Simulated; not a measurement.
# Au(111) / 5.5 Å vacuum / Ti(0001): current against voltage

Do two unlike metals across vacuum rectify? Test case: Au(111) / 5.5 Å vacuum / Ti(0001).

Program: an electronic-structure code. Level of theory: plane-wave DFT, PBE, PAW files; density and current solved under bias between two reservoirs (Landauer), atoms on ideal sites; PAW set soft_1. Results are calculated unless marked as measured.

**1. Set-up**

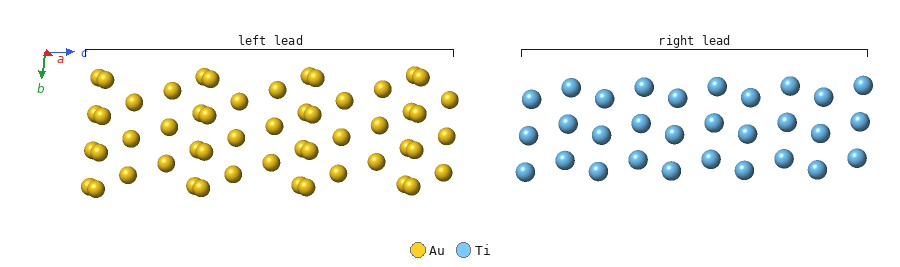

Start, viewed from the side, with the c axis across the page; gold yellow, titanium blue. 1×3×1 cells are drawn. Some periodic images of atoms are drawn too.

The cell holds 21 atoms: 11 Au and 10 Ti. Its edges and angles: a = 2.884 Å, b = 2.884 Å, c = 65.113 Å, α = 90.0°, β = 90.0°, γ = 120.0°. It derives from Au and Ti. Regions: left lead, 11 atoms (11 Au); right lead, 10 atoms (10 Ti). Vacuum lies along c.

**2. The bias sweep**

The density is solved on a 8×8 mesh with one point along the slab's normal, since vacuum closes the cell; the transmission takes a finer 22×22 mesh, because tunnelling weighs small parts of the zone. The current is taken at 300 K, and the energy step of 0.036 eV resolves that Fermi function; the density is filled with the wider smearing of 0.1 eV, which the coarser mesh needs. The outer part of each lead acts as a reservoir. Both signs of the bias are run because the two electrodes differ.

The input, input.yaml:

```yaml
crystal:
  lattice:
    - [2.8837582304, 0.0, 0.0]
    - [-1.4418791152, 2.4974078859, 0.0]
    - [0.0, 0.0, 65.1126776486]
  atoms:
    - { symbol: Au, position: [0.0, 0.0, 0.1075059459] }
    - { symbol: Au, position: [0.3333333333, 0.6666666667, 0.1436675479] }
    - { symbol: Au, position: [0.6666666667, 0.3333333333, 0.1798291499] }
    - { symbol: Au, position: [0.0, 0.0, 0.2159907519] }
    - { symbol: Au, position: [0.3333333333, 0.6666666667, 0.252152354] }
    - { symbol: Au, position: [0.6666666667, 0.3333333333, 0.288313956] }
    - { symbol: Au, position: [0.0, 0.0, 0.324475558] }
    - { symbol: Au, position: [0.3333333333, 0.6666666667, 0.36063716] }
    - { symbol: Au, position: [0.6666666667, 0.3333333333, 0.396798762] }
    - { symbol: Au, position: [0.0, 0.0, 0.432960364] }
    - { symbol: Au, position: [0.3333333333, 0.6666666667, 0.469121966] }
    - { symbol: Ti, position: [0.3333333333, 0.6666666667, 0.5535909235] }
    - { symbol: Ti, position: [0.6666666667, 0.3333333333, 0.5912468269] }
    - { symbol: Ti, position: [0.3333333333, 0.6666666667, 0.6289027303] }
    - { symbol: Ti, position: [0.6666666667, 0.3333333333, 0.6665586337] }
    - { symbol: Ti, position: [0.3333333333, 0.6666666667, 0.7042145371] }
    - { symbol: Ti, position: [0.6666666667, 0.3333333333, 0.7418704405] }
    - { symbol: Ti, position: [0.3333333333, 0.6666666667, 0.7795263439] }
    - { symbol: Ti, position: [0.6666666667, 0.3333333333, 0.8171822473] }
    - { symbol: Ti, position: [0.3333333333, 0.6666666667, 0.8548381507] }
    - { symbol: Ti, position: [0.6666666667, 0.3333333333, 0.8924940541] }
kpoints:
  mp_grid: { grid: [8, 8, 1] }
hamiltonian:
  xc: pbe
  pseudopotentials: { kind: paw, paw: { folder: soft_1 } }
scf:
  occupations: { method: fermi_dirac, width: 0.1 }
  max_iter: 80
output:
  current_voltage:
    leads: [[4, 5], [15, 17]]
    bias: [0.5, -0.5, 1.0, -1.0]
    kmesh: [22, 22]
    de: 0.036
    electrode_ends: [10, 11]
  write_potential: true
  write_density: true
  volumetric_format: npy
  elf: true
```

Launch:

```bash
$ dft run input.yaml --threads 4 --pin off --max-ram 15360MiB --backend cpu --events-out ev --progress --plain --runs-dir out
```

Numbers of over 12 decimals in the logs are rounded to 6 here.

What it wrote:

```text
Engine: dft, aarch64-unknown-linux-gnu
Pseudopotentials: kind: paw
Pseudopotential: Au, paw, valence charge 19, recommended cutoff 420 eV (normal), soft_1/Au.paw
Pseudopotential: Ti, paw, valence charge 12, recommended cutoff 420 eV (normal), soft_1/Ti.paw
Functional definition: PBE
  parameter kappa = 0.804
  parameter beta = 0.066725
  exchange = pbe_x(kappa = kappa, mu = beta*pi^2/3)
  correlation = pbe_c(beta = beta)
Crystal: 21 atoms, lattice volume = 468.936 Å³
Basis set: ecut = 420 eV, 9157 PW (Γ)
Bands: 198, of which v1, the nominal top of the filled ones, is band 165 counted from 1 (164 counted from 0)
Symmetry: 6 space group operations
Space group: P3m1 (ITA 156), of the structure as read, at distance tolerance 7.8e-5 Å
k-points: 10 of 64 (time reversal used)
Non-local potential: Au, projectors of the file, l = 0: 3, l = 1: 2, l = 2: 2, l = 3: 1
Non-local potential: Ti, projectors of the file, l = 0: 3, l = 1: 2, l = 2: 3, l = 3: 1
PAW form: soft (Blöchl's): semilocal exchange-correlation on the pseudo side does not see the compensation charge
PAW one-centre angular grid: Au, 590 points (default); XC on 64 Gauss nodes
PAW one-centre angular grid: Ti, 590 points (default); XC on 64 Gauss nodes
Initial wavefunctions: pseudopotential atomic-orbital guess
Functional: x = pbe(κ = 0.804, μ = 0.219515), c = pbe(β = 0.066725)
SCF iter   1: F=—  HF=-169715.783412 eV  |F-HF|=—  |Δ(HF+E_count)|=         —  Δρ=2.64e-1  dr2=8.74e4  ethr=3.10e-3  ⟨swp⟩=5.8  Hψ=6725  notcnv=0  defer=2
preconditioner: auto → LDOS  [metal: Δε(μ)=0.001 eV  Ē_g=3.539 eV  σ=0.100 eV  W_gap=0.00  n_scr=118 (ndim 8)  ℏωp=21.8 eV  f_vac=0.199  D(μ)=29.68/eV (n_scr^D=352)  β→1.0]
SCF iter   2: F=—  HF=-169671.789813 eV  |F-HF|=—  |Δ(HF+E_count)|=    4.40e1  Δρ=1.12e-1  dr2=7.29e2  ethr=3.10e-3  ⟨swp⟩=4.0  Hψ=5033  notcnv=0  defer=2
SCF iter   3: F=—  HF=-169657.761864 eV  |F-HF|=—  |Δ(HF+E_count)|=    1.40e1  Δρ=2.83e-2  dr2=1.99e2  ethr=3.10e-3  ⟨swp⟩=3.3  Hψ=4787  notcnv=0  defer=2
SCF iter   4: F=—  HF=-169657.298283 eV  |F-HF|=—  |Δ(HF+E_count)|=   4.64e-1  Δρ=1.20e-2  dr2=5.82e1  ethr=3.10e-3  ⟨swp⟩=3.3  Hψ=4020  notcnv=0  defer=15
SCF iter   5: F=—  HF=-169657.179737 eV  |F-HF|=—  |Δ(HF+E_count)|=   1.19e-1  Δρ=4.03e-3  dr2=1.66e1  ethr=3.10e-3  ⟨swp⟩=1.8  Hψ=2050  notcnv=0  defer=17
SCF iter   6: F=—  HF=-169657.159403 eV  |F-HF|=—  |Δ(HF+E_count)|=   2.03e-2  Δρ=2.09e-3  dr2=3.80e0  ethr=3.10e-3  ⟨swp⟩=1.1  Hψ=2048  notcnv=0  defer=17
SCF iter   7: F=—  HF=-169657.155970 eV  |F-HF|=—  |Δ(HF+E_count)|=   3.43e-3  Δρ=9.89e-4  dr2=5.37e-1  ethr=1.16e-3  ⟨swp⟩=1.6  Hψ=2204  notcnv=0  defer=16
SCF iter   8: F=—  HF=-169657.145746 eV  |F-HF|=—  |Δ(HF+E_count)|=   1.02e-2  Δρ=2.80e-4  dr2=7.13e-3  ethr=1.63e-4  ⟨swp⟩=2.0  Hψ=2617  notcnv=0  defer=17
SCF iter   9: F=—  HF=-169657.145316 eV  |F-HF|=—  |Δ(HF+E_count)|=   4.30e-4  Δρ=1.76e-4  dr2=8.70e-3  ethr=2.17e-6  ⟨swp⟩=2.0  Hψ=2739  notcnv=0  defer=17
SCF iter  10: F=—  HF=-169657.145287 eV  |F-HF|=—  |Δ(HF+E_count)|=   2.89e-5  Δρ=4.61e-5  dr2=2.31e-4  ethr=2.17e-6  ⟨swp⟩=1.5  Hψ=2007  notcnv=0  defer=17
SCF iter  11: F=—  HF=-169657.145356 eV  |F-HF|=—  |Δ(HF+E_count)|=   6.87e-5  Δρ=2.04e-5  dr2=1.50e-5  ethr=7.02e-8  ⟨swp⟩=1.9  Hψ=2708  notcnv=0  defer=17
SCF iter  12: F=—  HF=-169657.145612 eV  |F-HF|=—  |Δ(HF+E_count)|=   2.56e-4  Δρ=1.61e-5  dr2=4.18e-6  ethr=4.57e-9  ⟨swp⟩=2.2  Hψ=2847  notcnv=0  defer=17
SCF iter  13: F=—  HF=-169657.145612 eV  |F-HF|=—  |Δ(HF+E_count)|=   3.55e-7  Δρ=4.67e-6  dr2=3.96e-7  ethr=1.27e-9  ⟨swp⟩=2.5  Hψ=3149  notcnv=0  defer=17
SCF iter  14: F=-169657.145612 eV  HF=-169657.145612 eV  |F-HF|=1.95e-8  |Δ(HF+E_count)|=   9.11e-9  Δρ=1.79e-6  dr2=3.80e-8  ethr=3.04e-11  ⟨swp⟩=8.7  Hψ=5811  notcnv=0
SCF 1 converged in 14 iterations: F = -169657.145612 eV  dr2 = 3.80e-8
  greatest PAW one-centre occupation: 1.000 electrons in one spin orbital (limit 2), on the Au atom at site 10 (counted from 0), in its partial waves of l = 0
bias +0 V, iteration  1: dr2 3.23e-1 eV, mean Fermi level 12.0913 eV
bias +0 V, iteration  2: dr2 3.38e-3 eV, mean Fermi level 12.0938 eV
bias +0 V, iteration  3: dr2 2.53e-4 eV, mean Fermi level 12.0956 eV
bias +0 V, iteration  4: dr2 3.17e-5 eV, mean Fermi level 12.0955 eV
bias +0 V, iteration  5: dr2 1.23e-6 eV, mean Fermi level 12.0958 eV
bias +0 V, iteration  6: dr2 3.04e-7 eV, mean Fermi level 12.0959 eV
bias +0 V, iteration  7: dr2 9.82e-8 eV, mean Fermi level 12.0960 eV
bias +0.5 V, iteration  1: dr2 1.83e2 eV, mean Fermi level 12.2392 eV
bias +0.5 V, iteration  2: dr2 3.74e1 eV, mean Fermi level 12.1465 eV
bias +0.5 V, iteration  3: dr2 4.36e-1 eV, mean Fermi level 12.1052 eV
bias +0.5 V, iteration  4: dr2 1.23e-2 eV, mean Fermi level 12.0965 eV
bias +0.5 V, iteration  5: dr2 1.62e-4 eV, mean Fermi level 12.0963 eV
bias +0.5 V, iteration  6: dr2 1.40e-4 eV, mean Fermi level 12.0955 eV
bias +0.5 V, iteration  7: dr2 1.03e-5 eV, mean Fermi level 12.0954 eV
bias +0.5 V, iteration  8: dr2 8.52e-7 eV, mean Fermi level 12.0953 eV
bias +0.5 V, iteration  9: dr2 2.12e-7 eV, mean Fermi level 12.0953 eV
bias +0.5 V, iteration 10: dr2 3.31e-8 eV, mean Fermi level 12.0953 eV
bias -0.5 V, iteration  1: dr2 2.72e-2 eV, mean Fermi level 12.0955 eV
bias -0.5 V, iteration  2: dr2 1.63e-2 eV, mean Fermi level 12.0979 eV
bias -0.5 V, iteration  3: dr2 1.95e-3 eV, mean Fermi level 12.0978 eV
bias -0.5 V, iteration  4: dr2 4.91e-4 eV, mean Fermi level 12.0974 eV
bias -0.5 V, iteration  5: dr2 7.51e-6 eV, mean Fermi level 12.0975 eV
bias -0.5 V, iteration  6: dr2 2.05e-6 eV, mean Fermi level 12.0976 eV
bias -0.5 V, iteration  7: dr2 9.12e-7 eV, mean Fermi level 12.0976 eV
bias -0.5 V, iteration  8: dr2 8.52e-8 eV, mean Fermi level 12.0976 eV
bias +1 V, iteration  1: dr2 1.77e-1 eV, mean Fermi level 12.0947 eV
bias +1 V, iteration  2: dr2 3.00e-1 eV, mean Fermi level 12.0917 eV
bias +1 V, iteration  3: dr2 1.07e-2 eV, mean Fermi level 12.0952 eV
bias +1 V, iteration  4: dr2 1.77e-2 eV, mean Fermi level 12.0962 eV
bias +1 V, iteration  5: dr2 1.82e-3 eV, mean Fermi level 12.0963 eV
bias +1 V, iteration  6: dr2 8.35e-4 eV, mean Fermi level 12.0960 eV
bias +1 V, iteration  7: dr2 1.78e-4 eV, mean Fermi level 12.0964 eV
bias +1 V, iteration  8: dr2 4.59e-5 eV, mean Fermi level 12.0966 eV
bias +1 V, iteration  9: dr2 2.35e-5 eV, mean Fermi level 12.0967 eV
bias +1 V, iteration 10: dr2 4.04e-6 eV, mean Fermi level 12.0968 eV
bias +1 V, iteration 11: dr2 1.03e-6 eV, mean Fermi level 12.0968 eV
bias +1 V, iteration 12: dr2 4.52e-7 eV, mean Fermi level 12.0968 eV
bias +1 V, iteration 13: dr2 4.03e-8 eV, mean Fermi level 12.0968 eV
bias -1 V, iteration  1: dr2 1.02e-1 eV, mean Fermi level 12.0946 eV
bias -1 V, iteration  2: dr2 4.16e-2 eV, mean Fermi level 12.0978 eV
bias -1 V, iteration  3: dr2 4.08e-3 eV, mean Fermi level 12.0981 eV
bias -1 V, iteration  4: dr2 1.75e-3 eV, mean Fermi level 12.0974 eV
bias -1 V, iteration  5: dr2 9.73e-5 eV, mean Fermi level 12.0981 eV
bias -1 V, iteration  6: dr2 8.93e-5 eV, mean Fermi level 12.0987 eV
bias -1 V, iteration  7: dr2 5.88e-5 eV, mean Fermi level 12.0987 eV
bias -1 V, iteration  8: dr2 1.62e-6 eV, mean Fermi level 12.0987 eV
bias -1 V, iteration  9: dr2 1.11e-7 eV, mean Fermi level 12.0987 eV
bias -1 V, iteration 10: dr2 2.01e-7 eV, mean Fermi level 12.0987 eV
bias -1 V, iteration 11: dr2 3.37e-8 eV, mean Fermi level 12.0987 eV
transmission: 170 of 1664 steps passed
transmission: 334 of 1664 steps passed
[...]
transmission: 1820 of 1820 steps passed
WARN: The output density's exchange-correlation potential varies sharply where the density is thin. Do not read a vacuum level from v_tot or v_xc, or from such a field of the output density. On a cell that repeats whose density bears no net charge and no dipole along the vacuum's axis use v_es (v_loc + v_h of the components); under efield.dipole_correction with no amplitude use v_es + v_field, which holds any externa [...]
SCF converged after 14 iterations
Free energy (F): -169657.145612 eV
Harris-Foulkes:  -169657.145612 eV  (|F-HF|=1.95e-8)
Internal energy: -169656.481329 eV  (E = F + TS)
E sigma→0 (E₀):  -169656.813470 eV
Entropy (-TS):   -0.664282 eV (-31.632 meV/atom)
Fermi energy:    12.090915 eV
--- Per-component energies (eV) ---
  E_band       = -5772.381580
  E_kinetic    = 9166.686106
  E_local      = -736902.157398  (includes V_loc(G=0)·N_el)
  E_nonlocal   = 1683.813238
  E_hartree    = 365351.293691
  E_xc         = -3526.934364
  E_vxc        = -4326.670339  (∫ρ·V_xc dr)
  E_paw        = -117469.472179  (= ΣΔE_a)
  E_vpaw       = -6096.728471  (= ΣTr[D̂ρ^β])
  E_aug_tail   = 0.017901  (compensation charges beyond the density's cutoff)
  E_ewald      = 312040.271675
  E_smearing   = -0.664282  (= −TS)
  E_closure    = 0.000000  (closes the sum)
  Σ components = -169657.145612   (vs F -169657.145612, Δ=0.00e0)
--- Band table (eV; the first three rows and the last of 10) ---
  k-point 0: bands = [... 161 lower, 11.8548, 11.8863, 11.9424, 12.0190, 12.0973, 12.1775, 12.2672, 12.3434, ... 29 higher]
  k-point 1: bands = [... 161 lower, 11.7300, 11.7573, 11.9131, 12.0242, 12.1150, 12.2458, 12.3748, 12.3792, ... 29 higher]
  k-point 2: bands = [... 161 lower, 11.5339, 11.7020, 11.8649, 11.9000, 11.9382, 12.0843, 12.1123, 12.2461, ... 29 higher]
  k-point 9: bands = [... 161 lower, 12.1095, 12.1860, 12.2632, 12.3140, 12.3454, 12.3640, 12.3686, 12.5316, ... 29 higher]
--- Current–voltage curve ---
  leads      : [4, 5] from 7.00 to 30.55 and [15, 17] from 36.05 to 58.11 Å, reservoirs outside 21.98 and 44.07
  electrodes : end at 30.55 and 36.05 Å
  density    : 235 bands, filled at a thermal energy of 1.000e-1 eV; current at 300 K
  bias (V)   current (A)   every other point   every other energy   edges, levels   drop (V)   electrons moved   misfit (meV)   iterations
        +0      0.0000e0            0.0000e0             0.0000e0        0.0000e0     +0.000            0.00e0           48.2   7
      +0.5     2.1341e-6           2.1595e-6            2.1259e-6       1.1203e-8     +0.477           5.27e-3           47.9   10
      -0.5    -2.5040e-6          -2.4078e-6           -2.5080e-6       1.4292e-8     -0.474          -5.57e-3           48.6   8
        +1     3.4832e-6           3.5011e-6            3.4821e-6       2.6013e-8     +0.964           1.29e-2           47.8   13
        -1    -3.8522e-6          -3.8556e-6           -3.8431e-6       8.9203e-9     -0.951          -1.10e-2           51.2   11
  At 0 V the conductance is 5.7604e-6 S, 7.9984e13 S/m².
```

Wall time 18 min (4 threads of Arm Neoverse V1, shared host); peak memory 3 GiB; 60 min of CPU time.

The column dr2 measures how far the density is from self-consistency, as an energy; F and HF (Harris–Foulkes) agree once it is small.

This step gave:

```yaml
free_energy: -169657.1456 eV
energy_at_zero_smearing: -169656.8135 eV
fermi_energy: 12.09 eV
conductance_at_0_v: 8.00e13 S/m²
conductance_at_0_v_per_cell: 0.07435 G₀
current_at_0p5_v: 2.13e-6 A
voltage_drop_at_0p5_v: 0.4768 V
current_at_minus_0p5_v: -2.50e-6 A
voltage_drop_at_minus_0p5_v: -0.4741 V
current_at_1_v: 3.48e-6 A
voltage_drop_at_1_v: 0.9640 V
current_at_minus_1_v: -3.85e-6 A
voltage_drop_at_minus_1_v: -0.9508 V
cell_area: 7.202 Å²
i_v_at_the_lowest_positive_bias_per_cell: 0.05509 G₀
```

Cell area 7.202 Å². Table of current through one cell, I by bias:

```csv
bias (V),"current through one cell, I (μA)"
-1.000,-3.85
-0.500,-2.50
0.000,0
0.500,2.13
1.000,3.48
```

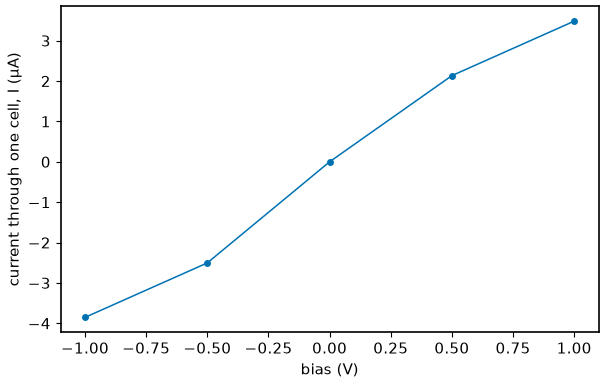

Current through one cell, I against bias.

Curves for up to five of the biases; the window between the two Fermi levels is ±V/2. Table of transmission per spin, zone mean by energy, zero at the mean Fermi level; read off at these points:

```csv
energy (eV),0 V,0.5 V,-0.5 V,1 V,-1 V
-0.60,-,-,-,0.0529,0.00577
-0.40,-,0.0602,0.0326,0.0700,0.0200
-0.25,0.0571,0.0668,0.0453,0.0789,0.0336
-0.20,0.0650,0.0734,0.0493,0.0515,0.0370
-0.07,0.0803,0.0648,0.0647,0.0294,0.0467
-0.04,0.0789,0.0745,0.0516,0.0301,0.0496
0.00,0.0774,0.0744,0.0621,0.0316,0.0594
0.11,0.0539,0.0339,0.0851,0.0384,0.0781
0.20,0.0586,0.0316,0.0710,0.0378,0.0823
0.29,-,0.0368,0.0534,0.0470,0.0740
0.40,-,0.0405,0.0482,0.0295,0.0536
0.43,-,0.0441,0.0664,0.0283,0.0496
0.60,-,-,-,0.0197,0.0267
```

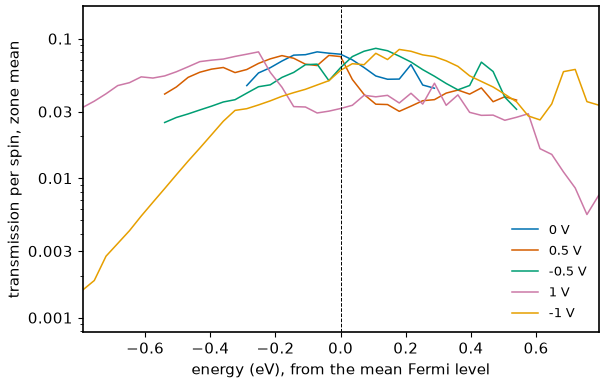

Transmission per spin, zone mean, plotted against energy.

Table of open channels of the leads at 0 V, zone mean by energy, zero at the Fermi level:

```csv
energy (eV),channels left,channels right
-0.288,0.775,0.508
-0.252,0.800,0.475
-0.216,0.800,0.475
-0.180,0.800,0.562
-0.144,0.800,0.574
-0.108,0.800,0.525
-0.072,0.800,0.5
-0.036,0.800,0.562
0.000,0.800,0.612
0.036,0.800,0.599
0.072,0.800,0.624
0.108,0.800,0.773
0.144,0.800,0.921
0.180,0.800,0.969
0.216,0.787,1.17
0.252,0.787,1.18
0.288,0.787,1.12
```

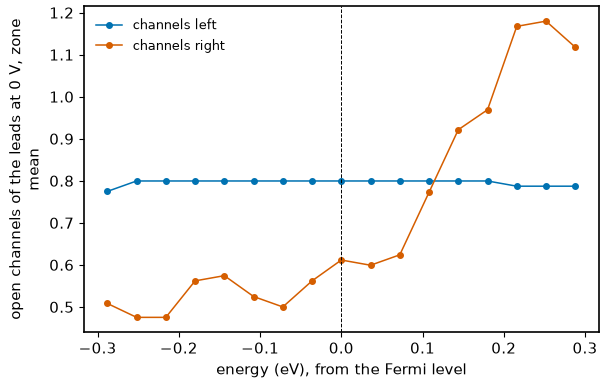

Open channels of the leads at 0 V, zone mean against energy.

Table of Hartree potential energy less that at 0 V, planar mean by z:

```csv
z (Å),0.5 V (eV),-0.5 V (eV),1 V (eV),-1 V (eV)
0,-0.0221,0.0190,-0.0437,0.0429
5,0.219,-0.219,0.438,-0.434
10,0.247,-0.245,0.497,-0.492
15,0.242,-0.239,0.490,-0.481
20,0.237,-0.231,0.481,-0.469
25,0.236,-0.233,0.480,-0.466
30,0.224,-0.225,0.462,-0.445
35,-0.215,0.213,-0.468,0.433
40,-0.244,0.243,-0.487,0.479
45,-0.238,0.238,-0.481,0.477
50,-0.247,0.248,-0.495,0.498
55,-0.250,0.251,-0.499,0.502
60,-0.253,0.253,-0.505,0.506
```

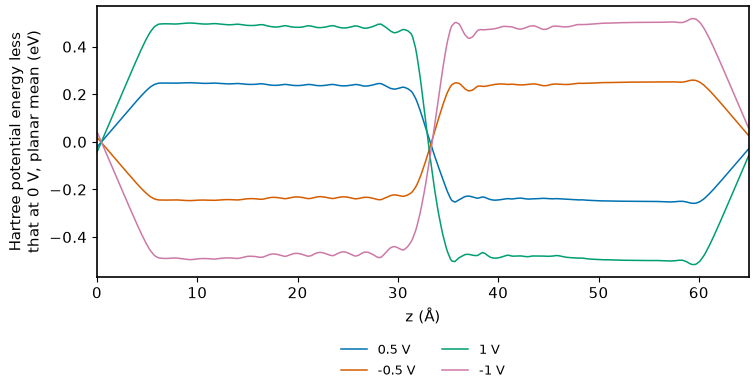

Hartree potential energy less that at 0 V, planar mean, plotted against z.

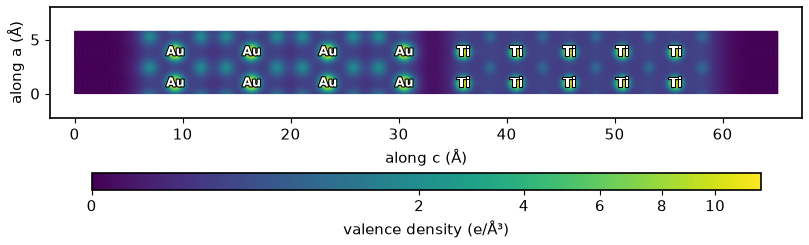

Valence density in the ca plane at fractional y = 0.667, with atoms of Au and Ti within 0.2 Å of it. It is the smooth field of the valence electrons, not physical close to the nuclei. The colour scale is stretched toward low values.

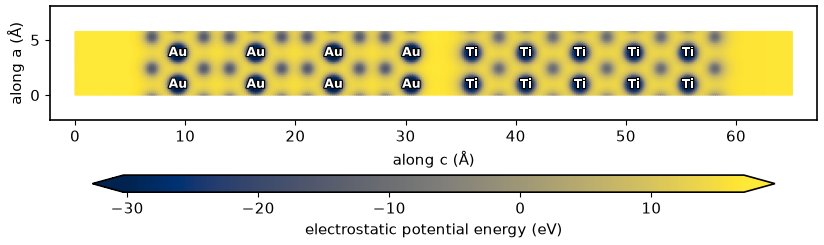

Electrostatic potential energy in the ca plane at fractional y = 0.667, with atoms of Au and Ti within 0.2 Å of it. With pseudopotentials it is smooth inside the atoms' cores, unlike the true potential.

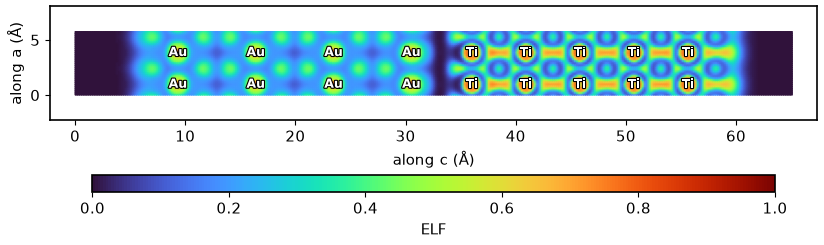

ELF in the ca plane at fractional y = 0.667, with atoms of Au and Ti within 0.2 Å of it. It is the smooth field of the valence electrons, not physical close to the nuclei.

The biased cycles converged, and the potential of a lead differs from one period to the next by at most 51 meV, more than the few hundredths of an eV wanted.

By hand: at 1 V the transmission averages 0.0456 per spin between −V/2 and V/2, so I ≈ G0 T V = 7.748×10⁻⁵ S × 0.0456 × 1 V = 3.5e-6 A, against 3.5e-6 A from the program's sum.

**3. Differences of the sweep**

This step: plane-wave DFT, PBE, PAW files; density and current solved under bias between two reservoirs (Landauer), differences of the sweep; PAW set soft_1.

The dI/dV by differences by bias:

```csv
bias (V),dI/dV by differences (G0 a cell)
-0.750,0.0348
-0.250,0.0646
0.250,0.0551
0.750,0.0348
```

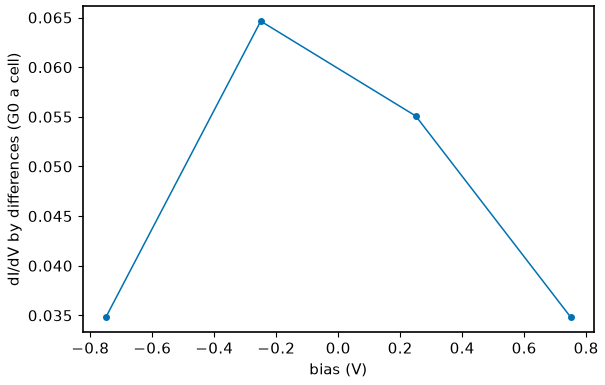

dI/dV by differences against bias.

Rectification, by row:

```csv
|V| (V),I(+V) / |I(-V)|
0.5,0.8523
1,0.9042
```

(Part 1 of 2 ends here.)

[Logs are printed without paths, hosts, clocks, repeated set-up lines and the standing remarks that a program may print on its own settings, such as how far it seeks lower states.]

[Hosts, paths, dates, database ids (printed as entryN), source tags and the programs' standing remarks are cut or masked in the printed files.]
